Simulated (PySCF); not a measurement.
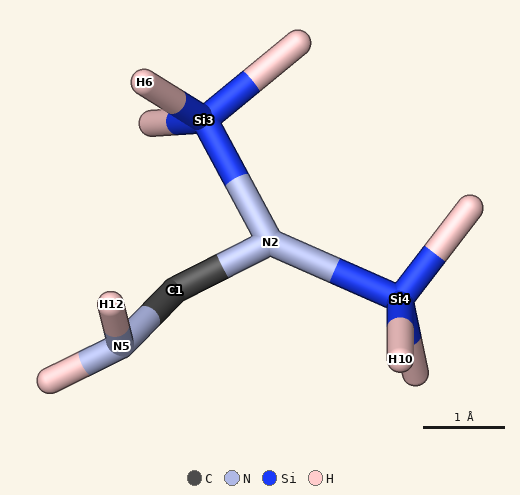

Figure 1. The starting structure (stick view, seen at a tilt; atoms are numbered from 1 in the order of the input). Bond lengths as drawn: C–N 1.32 to 1.37 Å, H–N 1.03 to 1.04 Å, H–Si 1.43 to 1.51 Å and N–Si 1.76 to 1.78 Å.

## Geometry relaxation of CH8N2Si2 (part 1 of 2)

- system: CH8N2Si2, multiplicity 3, SMILES N[C]N([SiH3])[SiH3]
- method: PBE0-D3(BJ)/def2-SVP geometry optimisation, gas phase (PySCF 2.14.0)

The input
```
{"job": {"xc": "PBE0", "basis": "def2-SVP", "d3": "d3bj", "grid": 2, "kind": "geom", "shake": 0.01}, "charge": 0, "multiplicity": 3}
C     -0.889271    -0.287714    -0.534893
N      0.314330    -0.033863    -0.048025
Si     0.006273     1.691316    -0.344168
Si     1.639622    -1.146923     0.297154
N     -1.957784    -0.911677     0.061980
H     -0.949240     2.163446     0.654343
H      1.334964     2.322930    -0.002516
H     -0.208928     2.009370    -1.748987
H      1.960770    -1.910631    -0.875802
H      1.093660    -2.047647     1.352416
H      2.685259    -0.293365     0.762265
H     -2.244324    -0.520870     0.979795
H     -2.775121    -1.051743    -0.546158
```

The first line tells a small driver script what to run in PySCF; the rest is the geometry in Å.

Run as:
```bash
OMP_NUM_THREADS=1 python <driver script> task.json out
```

Output
```
step   0  E = -730.57845249  max force = 0.041730
step   1  E = -730.59263661  max force = 0.008590
step   2  E = -730.59424422  max force = 0.008088
step   3  E = -730.59815639  max force = 0.009885
step   4  E = -730.59902698  max force = 0.006377
step   5  E = -730.59968308  max force = 0.002811
step   6  E = -730.59982172  max force = 0.002746
step   7  E = -730.60007508  max force = 0.001984
step   8  E = -730.60021828  max force = 0.002645
step   9  E = -730.60055523  max force = 0.003255
step  10  E = -730.60071931  max force = 0.004086
step  11  E = -730.60094548  max force = 0.002214
step  12  E = -730.60109134  max force = 0.001684
step  13  E = -730.60121771  max force = 0.001888
step  14  E = -730.60125269  max force = 0.000802
step  15  E = -730.60126672  max force = 0.000804
step  16  E = -730.60127737  max force = 0.000528
step  17  E = -730.60128216  max force = 0.000447
optimisation converged
```

Trajectory as extended XYZ (Å, eV, eV/Å), 18 frames, from step=0 to step=17
```
13
Properties=species:S:1:pos:R:3:forces:R:3 step=0 energy=-19880.05229
C    -0.8893   -0.2877   -0.5349   -2.1458  -0.8735  -0.9799
N     0.3143   -0.0339   -0.0480    1.2094   0.5911   0.4250
Si    0.0063    1.6913   -0.3442    1.5381  -0.3189   0.6457
Si    1.6396   -1.1469    0.2972   -1.5861   0.0940   0.5304
N    -1.9578   -0.9117    0.0620   -0.5752  -0.0509   0.3364
H    -0.9492    2.1635    0.6543   -0.5688   0.3271   0.2215
H     1.3350    2.3229   -0.0025   -0.0009   0.2720  -0.0041
H    -0.2089    2.0094   -1.7490   -0.3111   0.2843  -0.6387
H     1.9608   -1.9106   -0.8758    0.4484  -0.6547  -0.8978
H     1.0937   -2.0476    1.3524    0.2560  -0.1538   0.0884
H     2.6853   -0.2934    0.7623    1.1100   0.5447   0.4264
H    -2.2443   -0.5209    0.9798    0.0658  -0.1075  -0.4883
H    -2.7751   -1.0517   -0.5462    0.5602   0.0462   0.3351
13
Properties=species:S:1:pos:R:3:forces:R:3 step=1 energy=-19880.43826
C    -0.9705   -0.3637   -0.5520   -0.4391  -0.1967  -0.4417
N     0.2521   -0.0102   -0.0585    0.2326  -0.1636   0.0864
Si    0.1295    1.7234   -0.3157    0.2708   0.3971   0.1661
Si    1.5855   -1.1320    0.3020   -0.3860   0.0527   0.0105
N    -2.0328   -0.9633    0.0821    0.3371  -0.1159   0.3696
H    -0.9210    2.2463    0.6078   -0.0405   0.0711  -0.0670
H     1.4347    2.3867    0.0270    0.0289  -0.0572   0.0617
H    -0.1583    2.0827   -1.7350   -0.0333  -0.0264  -0.0034
H     1.9638   -1.9089   -0.9065    0.0530  -0.0825  -0.1148
H     1.1557   -2.0810    1.3703    0.0001  -0.0121  -0.0024
H     2.7289   -0.3248    0.7809    0.1583   0.1380   0.0479
H    -2.3490   -0.4949    0.9350   -0.1182   0.0842  -0.0431
H    -2.8085   -1.1779   -0.5301   -0.0637  -0.0885  -0.0698
13
Properties=species:S:1:pos:R:3:forces:R:3 step=2 energy=-19880.48200
C    -0.9779   -0.3765   -0.5584   -0.4159  -0.1720  -0.3058
N     0.2420   -0.0057   -0.0655    0.1113   0.0445  -0.0133
Si    0.1435    1.7362   -0.3085    0.3077   0.2817   0.1360
Si    1.5670   -1.1268    0.2930   -0.0947   0.0347   0.0139
N    -2.0230   -0.9797    0.1027    0.1800  -0.1092   0.2514
H    -0.9132    2.2786    0.5975   -0.0251   0.0290  -0.0543
H     1.4579    2.3745    0.0500   -0.0152  -0.0636   0.0496
H    -0.1343    2.0989   -1.7291   -0.0246  -0.0258   0.0051
H     1.9533   -1.9067   -0.9206    0.0108  -0.0057  -0.0039
H     1.1380   -2.0785    1.3598    0.0091  -0.0060  -0.0074
H     2.7152   -0.3078    0.7734    0.0224   0.0079  -0.0047
H    -2.3724   -0.4677    0.9179   -0.0850   0.0530  -0.0634
H    -2.7861   -1.2560   -0.5050    0.0191  -0.0684  -0.0032
13
Properties=species:S:1:pos:R:3:forces:R:3 step=3 energy=-19880.58846
C    -1.0296   -0.4277   -0.5906   -0.1084  -0.0230   0.3767
N     0.1787    0.0419   -0.1154   -0.1851   0.3733  -0.3212
Si    0.2242    1.8005   -0.2811    0.1497  -0.0260  -0.0658
Si    1.4740   -1.0826    0.2507    0.5083  -0.0999   0.0434
N    -1.9787   -1.0477    0.2000   -0.2070  -0.0950  -0.1772
H    -0.8441    2.4277    0.5534   -0.0030  -0.0365   0.0406
H     1.5695    2.2970    0.1533   -0.0556  -0.0295   0.0119
H    -0.0083    2.1843   -1.7030    0.0297   0.0488  -0.0214
H     1.8807   -1.8708   -0.9660   -0.0703   0.1131   0.1490
H     1.0467   -2.0426    1.3100    0.0020   0.0091   0.0072
H     2.6407   -0.2550    0.7300   -0.1907  -0.1953  -0.0641
H    -2.5200   -0.4103    0.7943    0.0386  -0.0291  -0.0387
H    -2.6238   -1.6319   -0.3282    0.0918  -0.0100   0.0594
13
Properties=species:S:1:pos:R:3:forces:R:3 step=4 energy=-19880.61215
C    -1.0495   -0.4290   -0.5773   -0.0934   0.0290   0.3166
N     0.1613    0.0695   -0.1299   -0.1433   0.2273  -0.2011
Si    0.2518    1.8291   -0.2815   -0.0004  -0.1079  -0.0981
Si    1.4521   -1.0670    0.2422    0.3279  -0.0661   0.0402
N    -1.9783   -1.0748    0.2197   -0.0839  -0.0286  -0.1862
H    -0.8044    2.4777    0.5539    0.0139  -0.0330   0.0335
H     1.6060    2.2813    0.1615   -0.0208  -0.0210   0.0066
H     0.0244    2.2283   -1.7019    0.0436   0.0470   0.0020
H     1.8409   -1.8650   -0.9687   -0.0501   0.0727   0.0880
H     1.0192   -2.0161    1.3093   -0.0027   0.0135   0.0053
H     2.6318   -0.2616    0.7102   -0.1300  -0.1203  -0.0358
H    -2.5870   -0.4494    0.7576    0.0412  -0.0279  -0.0127
H    -2.5583   -1.7402   -0.2878    0.0981   0.0153   0.0418
13
Properties=species:S:1:pos:R:3:forces:R:3 step=5 energy=-19880.63000
C    -1.0776   -0.4162   -0.5520   -0.0789   0.1443   0.0268
N     0.1387    0.1107   -0.1514    0.0218  -0.0245   0.0228
Si    0.2810    1.8665   -0.2915   -0.1160  -0.1445  -0.0598
Si    1.4215   -1.0466    0.2355   -0.0343   0.0102   0.0343
N    -1.9724   -1.1132    0.2346    0.0967   0.0218  -0.0652
H    -0.7448    2.5335    0.5676    0.0126  -0.0026   0.0055
H     1.6506    2.2577    0.1513    0.0211  -0.0059   0.0002
H     0.0595    2.3018   -1.7035    0.0337   0.0189   0.0171
H     1.7736   -1.8632   -0.9637   -0.0035  -0.0160  -0.0227
H     0.9708   -1.9681    1.3191   -0.0022   0.0054   0.0025
H     2.6182   -0.2798    0.6867    0.0199   0.0218   0.0131
H    -2.6575   -0.5374    0.7304    0.0119  -0.0092   0.0166
H    -2.4517   -1.8631   -0.2556    0.0173  -0.0196   0.0090
13
Properties=species:S:1:pos:R:3:forces:R:3 step=6 energy=-19880.63377
C    -1.0838   -0.4045   -0.5533   -0.0802   0.1412  -0.0123
N     0.1358    0.1172   -0.1586    0.0552  -0.0648   0.0326
Si    0.2808    1.8701   -0.2960   -0.0586  -0.0909  -0.0216
Si    1.4147   -1.0441    0.2362   -0.0772   0.0245   0.0268
N    -1.9655   -1.1183    0.2288    0.0901  -0.0132  -0.0344
H    -0.7361    2.5364    0.5737    0.0032   0.0054  -0.0048
H     1.6550    2.2503    0.1441    0.0145   0.0022  -0.0007
H     0.0630    2.3195   -1.7037    0.0150   0.0061   0.0074
H     1.7605   -1.8679   -0.9593    0.0040  -0.0232  -0.0249
H     0.9564   -1.9564    1.3243    0.0008   0.0013   0.0014
H     2.6141   -0.2828    0.6867    0.0297   0.0310   0.0106
H    -2.6510   -0.5607    0.7436    0.0014  -0.0053   0.0130
H    -2.4338   -1.8761   -0.2593    0.0021  -0.0142   0.0069
13
Properties=species:S:1:pos:R:3:forces:R:3 step=7 energy=-19880.64067
C    -1.1040   -0.3661   -0.5582   -0.0799   0.1020  -0.0532
N     0.1283    0.1341   -0.1778    0.0705  -0.0902   0.0226
Si    0.2819    1.8811   -0.3043    0.0884   0.0359   0.0496
Si    1.3909   -1.0378    0.2387   -0.0797   0.0326   0.0088
N    -1.9425   -1.1364    0.2082    0.0495  -0.0866   0.0180
H    -0.7120    2.5492    0.5897   -0.0148   0.0121  -0.0181
H     1.6690    2.2327    0.1250   -0.0086   0.0200  -0.0001
H     0.0703    2.3645   -1.7004   -0.0255  -0.0233  -0.0165
H     1.7201   -1.8893   -0.9435    0.0090  -0.0177  -0.0033
H     0.9168   -1.9213    1.3437    0.0094  -0.0059   0.0018
H     2.5995   -0.2845    0.6798    0.0153   0.0182  -0.0078
H    -2.6202   -0.6374    0.7877   -0.0113   0.0059   0.0050
H    -2.3881   -1.9061   -0.2814   -0.0223  -0.0029  -0.0069
13
Properties=species:S:1:pos:R:3:forces:R:3 step=8 energy=-19880.64457
C    -1.1197   -0.3367   -0.5561   -0.0724   0.0728  -0.0641
N     0.1233    0.1456   -0.1868    0.0380  -0.0572   0.0190
Si    0.2863    1.8915   -0.3048    0.1360   0.0642   0.0599
Si    1.3727   -1.0341    0.2416   -0.0480   0.0227   0.0026
N    -1.9273   -1.1540    0.1905    0.0340  -0.1070   0.0304
H    -0.6936    2.5638    0.6011   -0.0171   0.0074  -0.0168
H     1.6812    2.2279    0.1130   -0.0177   0.0229   0.0023
H     0.0713    2.3893   -1.6953   -0.0368  -0.0351  -0.0204
H     1.6844   -1.9116   -0.9275    0.0044  -0.0087   0.0084
H     0.8981   -1.8934    1.3653    0.0126  -0.0051   0.0044
H     2.5914   -0.2837    0.6620    0.0030   0.0050  -0.0156
H    -2.5951   -0.7017    0.8175   -0.0121   0.0096   0.0010
H    -2.3630   -1.9203   -0.3131   -0.0240   0.0085  -0.0109
13
Properties=species:S:1:pos:R:3:forces:R:3 step=9 energy=-19880.65373
C    -1.1607   -0.2632   -0.5309   -0.0499   0.0425  -0.1015
N     0.1103    0.1735   -0.1973   -0.0574   0.0533   0.0344
Si    0.3024    1.9194   -0.2963    0.1674   0.0484   0.0419
Si    1.3288   -1.0244    0.2533    0.0178  -0.0170  -0.0141
N    -1.8955   -1.2018    0.1359    0.0444  -0.1300   0.0550
H    -0.6415    2.6043    0.6378   -0.0117  -0.0059  -0.0034
H     1.7156    2.2242    0.0829   -0.0260   0.0182   0.0092
H     0.0616    2.4380   -1.6756   -0.0424  -0.0454  -0.0180
H     1.5722   -1.9792   -0.8730   -0.0070   0.0138   0.0249
H     0.8809   -1.8085    1.4415    0.0156   0.0024   0.0147
H     2.5813   -0.2827    0.5848   -0.0190  -0.0210  -0.0219
H    -2.5286   -0.8826    0.8711   -0.0131   0.0179  -0.0086
H    -2.3169   -1.9344   -0.4269   -0.0189   0.0228  -0.0124
13
Properties=species:S:1:pos:R:3:forces:R:3 step=10 energy=-19880.65820
C    -1.2167   -0.1755   -0.4426   -0.1262   0.1787  -0.2101
N     0.0913    0.2102   -0.1923   -0.1323   0.1716   0.1045
Si    0.3299    1.9595   -0.2692    0.0935  -0.1132  -0.0231
Si    1.2755   -1.0060    0.2796    0.0775  -0.0811  -0.0552
N    -1.8683   -1.2685    0.0380    0.1729  -0.1688   0.1398
H    -0.5453    2.6604    0.7183    0.0080  -0.0189   0.0224
H     1.7700    2.2196    0.0263   -0.0197   0.0058   0.0208
H     0.0148    2.4974   -1.6269   -0.0279  -0.0467  -0.0066
H     1.3705   -2.0878   -0.7522   -0.0033   0.0522   0.0318
H     0.9271   -1.6458    1.5834    0.0005   0.0098   0.0255
H     2.5824   -0.2947    0.4095   -0.0308  -0.0465  -0.0045
H    -2.4508   -1.1723    0.8713   -0.0119   0.0408  -0.0341
H    -2.2705   -1.9137   -0.6360   -0.0004   0.0163  -0.0113
```

The PBE0-D3(BJ)/def2-SVP geometry optimisation behind this (13 atoms in its input) needed 3.6 min on one thread of Arm Neoverse V1, with a peak memory of 0.68 GiB. The host was shared with other jobs.
